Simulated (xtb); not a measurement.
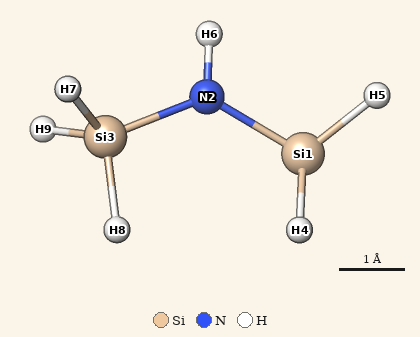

Figure 1. The input geometry (ball-and-stick view, seen at a tilt; atoms are numbered from 1 in the order of the input). Bond lengths as drawn: H–N 1.01 Å, H–Si 1.48 to 1.49 Å and N–Si 1.73 Å.

Run report: Si$_{2}$NH$_{6}$, geometry relaxation (part 1 of 5)

Si$_{2}$NH$_{6}$, multiplicity 2, SMILES [SiH2]N[SiH3], computed with GFN1-xTB (xtb 6.7.1).

The geometry comes from this level: PBE0-D4/def2-TZVP.

Input file (start.xyz)
```
9

Si    -1.200900     0.925300    -0.948400
N      0.196900     0.625800     0.025200
Si     0.611700    -0.820500     0.880200
H     -1.616500    -0.372000    -1.554500
H     -0.842900     1.913400    -2.010900
H      0.764100     1.439300     0.222200
H      1.982600    -1.276500     0.525400
H     -0.378200    -1.853400     0.488500
H      0.571600    -0.627700     2.355400
```

Run on 1 thread of Intel Xeon (Granite Rapids), 120 GiB of memory available, shared host.

Command:
```bash
xtb start.xyz --gfn 1 --ohess vtight --uhf 1 > start.out 2> xtb.err
```

The program's output
```
* xtb version 6.7.1
   ID    Z sym.   atoms
    1   14 Si     1, 3
    2    7 N      2
    3    1 H      4-9

           -------------------------------------------------
          |                Calculation Setup                |
           -------------------------------------------------

          program call               : xtb start.xyz --gfn 1 --ohess vtight --uhf 1
          coordinate file            : start.xyz
          omp threads                :                     1

           -------------------------------------------------
          |                 G F N 1 - x T B                 |
           -------------------------------------------------

      * Hamiltonian:
        H0-scaling (s, p, d)           1.850000    2.250000    2.000000
        zeta-weighting                 0.000000
      * Dispersion:
        s8                             2.400000
        a1                             0.630000
        a2                             5.000000
        s9                             0.000000
      * Repulsion:
        kExp                           1.500000
        rExp                           1.000000
      * Coulomb:
        alpha                          2.000000
        third order                    atomic
        anisotropic                    false
      * Halogen bond correction:
        rad-scale                      1.300000
        damping                        0.440000

          ...................................................
          :                      SETUP                      :
          :.................................................:
          :  # basis functions                  36          :
          :  # atomic orbitals                  34          :
          :  # shells                           20          :
          :  # electrons                        19          :
          :  # halogen bonds                     0          :
          :  max. iterations                   250          :
          :  Hamiltonian                  GFN1-xTB          :
          :  restarted?                      false          :
          :  GBSA solvation                  false          :
          :  PC potential                    false          :
          :  electronic temp.          300.0000000     K    :
          :  accuracy                    1.0000000          :
          :  -> integral cutoff          0.2500000E+02      :
          :  -> integral neglect         0.1000000E-07      :
          :  -> SCF convergence          0.1000000E-05 Eh   :
          :  -> wf. convergence          0.2000000E-04 e    :
          :  Broyden damping             0.4000000          :
          :  net charge                          0          :
          :  unpaired electrons                  1          :
          ...................................................

 iter      E             dE          RMSdq      gap      omega  full diag
   1    -10.1717206 -0.101717E+02  0.555E+00    3.29       0.0  T
   2    -10.2054652 -0.337446E-01  0.336E+00    3.07       1.0  T
   3    -10.2057108 -0.245566E-03  0.854E-01    3.06       1.0  T
   4    -10.2075226 -0.181184E-02  0.189E-01    3.08       1.0  T
   5    -10.2075860 -0.633713E-04  0.245E-02    3.08       1.4  T
   6    -10.2075869 -0.919827E-06  0.764E-03    3.08       4.4  T
   7    -10.2075870 -0.102076E-06  0.108E-03    3.08      30.8  T
   8    -10.2075870 -0.425968E-08  0.455E-04    3.08      73.3  T
   9    -10.2075870 -0.128070E-08  0.614E-05    3.08     542.5  T
  10    -10.2075870 -0.277431E-10  0.576E-06    3.08    5788.1  T

   *** convergence criteria satisfied after 10 iterations ***

         #    Occupation            Energy/Eh            Energy/eV
      -------------------------------------------------------------
         1        2.0000           -0.7387741             -20.1031
       ...           ...                  ...                  ...
         4        2.0000           -0.5187332             -14.1154
         5        2.0000           -0.4698687             -12.7858
         6        2.0000           -0.4651570             -12.6576
         7        2.0000           -0.4593182             -12.4987
         8        2.0000           -0.4533913             -12.3374
         9        2.0000           -0.4349757             -11.8363
        10        1.0000           -0.3094535              -8.4207 (HOMO)
        11                         -0.1963493              -5.3429 (LUMO)
        12                         -0.1758523              -4.7852
        13                         -0.1713515              -4.6627
        14                         -0.1549647              -4.2168
        15                         -0.1344539              -3.6587
       ...                                ...                  ...
        34                          1.4587123              39.6936
      -------------------------------------------------------------
                  HL-Gap            0.1131043 Eh            3.0777 eV
             Fermi-level           -0.3125580 Eh           -8.5051 eV

 SCC (total)                   0 d,  0 h,  0 min,  0.005 sec
 SCC setup                      ...        0 min,  0.000 sec (  1.025%)
 Dispersion                     ...        0 min,  0.000 sec (  0.438%)
 classical contributions        ...        0 min,  0.000 sec (  0.205%)
 integral evaluation            ...        0 min,  0.001 sec ( 25.148%)
 iterations                     ...        0 min,  0.001 sec ( 27.291%)
 molecular gradient             ...        0 min,  0.002 sec ( 44.226%)
 printout                       ...        0 min,  0.000 sec (  1.569%)

         :::::::::::::::::::::::::::::::::::::::::::::::::::::
         ::                     SUMMARY                     ::
         :::::::::::::::::::::::::::::::::::::::::::::::::::::
         :: total energy             -10.126330280171 Eh    ::
         :: gradient norm              0.042084050130 Eh/a0 ::
         :: HOMO-LUMO gap              3.077723881298 eV    ::
         ::.................................................::
         :: SCC energy               -10.207587000903 Eh    ::
         :: -> electrostatic           0.018448961082 Eh    ::
         :: repulsion energy           0.084119674535 Eh    ::
         :: dispersion energy         -0.002862953804 Eh    ::
         :: halogen bond corr.         0.000000000000 Eh    ::
         :: add. restraining           0.000000000000 Eh    ::
         :: total charge               0.000000000000 e     ::
         :::::::::::::::::::::::::::::::::::::::::::::::::::::

      -----------------------------------------------------------
     |                   =====================                   |
     |                        A N C O P T                        |
     |                   =====================                   |
     |               Approximate Normal Coordinate               |
     |                Rational Function Optimizer                |
      -----------------------------------------------------------
      -----------------------------------------------------------
     |                   =====================                   |
     |                        A N C O P T                        |
     |                   =====================                   |
     |               Approximate Normal Coordinate               |
     |                Rational Function Optimizer                |
      -----------------------------------------------------------

          ...................................................
          :                      SETUP                      :
          :.................................................:
          :   optimization level         verytight          :
          :   max. optcycles                   200          :
          :   ANC micro-cycles                  20          :
          :   degrees of freedom                21          :
          :.................................................:
          :   RF solver                   davidson          :
          :   write xtbopt.log                true          :
          :   linear?                        false          :
          :   energy convergence         0.1000000E-06 Eh   :
          :   grad. convergence          0.2000000E-03 Eh/α :
          :   maxmium RF displ.          1.0000000          :
          :   Hlow (freq-cutoff)         0.1000000E-01      :
          :   Hmax (freq-cutoff)         5.0000000          :
          :   S6 in model hess.         20.0000000          :
          ...................................................

generating ANC from exact Hessian ...
Using Lindh-Hessian (1995)
 Shifting diagonal of input Hessian by    8.1144160416075327E-003
 Lowest  eigenvalues of input Hessian
    0.000000    0.000000    0.000000    0.000000    0.000000    0.000000
    0.010000    0.011851    0.016576    0.024137    0.024998    0.027795
    0.029510    0.031302    0.033074    0.038172    0.075997    0.088320
 Highest eigenvalues
    0.546400    0.557256    0.587711    0.635608    1.360353    1.526281

........................................................................
.............................. CYCLE    1 ..............................
........................................................................

 iter      E             dE          RMSdq      gap      omega  full diag
   1    -10.2075870 -0.102076E+02  0.572E-06    3.08       0.0  T
   2    -10.2075870 -0.184741E-12  0.119E-06    3.08   27986.2  T
   3    -10.2075870 -0.301981E-13  0.699E-07    3.08   47709.9  T
     SCC iter.                  ...        0 min,  0.001 sec
     gradient                   ...        0 min,  0.002 sec
 * total energy  :   -10.1263303 Eh     change       -0.4440892E-13 Eh
   gradient norm :     0.0420840 Eh/α   predicted     0.0000000E+00 (-100.00%)
   displ. norm   :     0.3661560 α      lambda       -0.7718668E-02
   maximum displ.:     0.2239187 α      in ANC's #7, #8, #9, ...

........................................................................
.............................. CYCLE    2 ..............................
........................................................................

 iter      E             dE          RMSdq      gap      omega  full diag
   1    -10.2118577 -0.102119E+02  0.166E-01    3.48       0.0  T
   2    -10.2118825 -0.248397E-04  0.831E-02    3.47       1.0  T
   3    -10.2118845 -0.197197E-05  0.174E-02    3.47       1.9  T
   4    -10.2118851 -0.652967E-06  0.713E-03    3.47       4.7  T
   5    -10.2118852 -0.299278E-07  0.103E-03    3.47      32.4  T
   6    -10.2118852 -0.154388E-08  0.380E-04    3.47      87.8  T
   7    -10.2118852 -0.214161E-09  0.672E-05    3.47     495.8  T
   8    -10.2118852 -0.130473E-10  0.111E-05    3.47    3008.0  T
     SCC iter.                  ...        0 min,  0.001 sec
     gradient                   ...        0 min,  0.002 sec
 * total energy  :   -10.1296982 Eh     change       -0.3367942E-02 Eh
   gradient norm :     0.0219750 Eh/α   predicted    -0.4376753E-02 (  29.95%)
   displ. norm   :     0.1372760 α      lambda       -0.1738150E-02
   maximum displ.:     0.0581303 α      in ANC's #2, #7, #3, ...

........................................................................
.............................. CYCLE    3 ..............................
........................................................................

 iter      E             dE          RMSdq      gap      omega  full diag
   1    -10.2162040 -0.102162E+02  0.108E-01    3.35       0.0  T
   2    -10.2162299 -0.259371E-04  0.548E-02    3.36       1.0  T
   3    -10.2162317 -0.178004E-05  0.127E-02    3.36       2.6  T
   4    -10.2162322 -0.488129E-06  0.203E-03    3.36      16.4  T
   5    -10.2162322 -0.431081E-08  0.565E-04    3.36      59.0  T
   6    -10.2162322 -0.307628E-09  0.212E-04    3.35     157.0  T
   7    -10.2162322 -0.453948E-10  0.453E-05    3.35     735.6  T
   8    -10.2162322 -0.338574E-11  0.984E-06    3.35    3389.1  T
     SCC iter.                  ...        0 min,  0.001 sec
     gradient                   ...        0 min,  0.002 sec
 * total energy  :   -10.1306443 Eh     change       -0.9460413E-03 Eh
   gradient norm :     0.0054937 Eh/α   predicted    -0.8854545E-03 (  -6.40%)
   displ. norm   :     0.0691229 α      lambda       -0.1420491E-03
   maximum displ.:     0.0630592 α      in ANC's #3, #12, #11, ...

........................................................................
.............................. CYCLE    4 ..............................
........................................................................

 iter      E             dE          RMSdq      gap      omega  full diag
   1    -10.2158145 -0.102158E+02  0.150E-02    3.35       0.0  T
   2    -10.2158163 -0.180428E-05  0.627E-03    3.35       5.3  T
   3    -10.2158164 -0.762363E-07  0.302E-03    3.35      11.0  T
   4    -10.2158164 -0.265023E-08  0.617E-04    3.35      54.0  T
   5    -10.2158164 -0.329866E-09  0.132E-04    3.35     252.9  T
   6    -10.2158164 -0.442224E-10  0.319E-05    3.35    1044.6  T
     SCC iter.                  ...        0 min,  0.001 sec
     gradient                   ...        0 min,  0.002 sec
 * total energy  :   -10.1307576 Eh     change       -0.1133328E-03 Eh
   gradient norm :     0.0031864 Eh/α   predicted    -0.7136520E-04 ( -37.03%)
   displ. norm   :     0.1487752 α      lambda       -0.1973978E-03
   maximum displ.:     0.1351068 α      in ANC's #3, #12, #11, ...

........................................................................
.............................. CYCLE    5 ..............................
........................................................................

 iter      E             dE          RMSdq      gap      omega  full diag
   1    -10.2144971 -0.102145E+02  0.255E-02    3.34       0.0  T
   2    -10.2145006 -0.344814E-05  0.108E-02    3.35       3.1  T
   3    -10.2145007 -0.133681E-06  0.572E-03    3.35       5.8  T
   4    -10.2145007 -0.100616E-07  0.104E-03    3.35      31.9  T
   5    -10.2145007 -0.130296E-08  0.265E-04    3.35     125.8  T
   6    -10.2145007 -0.110251E-09  0.103E-04    3.35     324.1  T
   7    -10.2145007 -0.750333E-11  0.202E-05    3.35    1653.0  T
     SCC iter.                  ...        0 min,  0.001 sec
     gradient                   ...        0 min,  0.003 sec
 * total energy  :   -10.1308786 Eh     change       -0.1209876E-03 Eh
   gradient norm :     0.0044230 Eh/α   predicted    -0.1008827E-03 ( -16.62%)
   displ. norm   :     0.0754527 α      lambda       -0.5472657E-04
   maximum displ.:     0.0672422 α      in ANC's #3, #12, #2, ...

........................................................................
.............................. CYCLE    6 ..............................
........................................................................
```

Cost: the xtb run behind this (9 atoms in its input) took 0.62 s (wall time) on one thread of Intel Xeon 6975P-C (Granite Rapids). The machine was shared with other jobs.
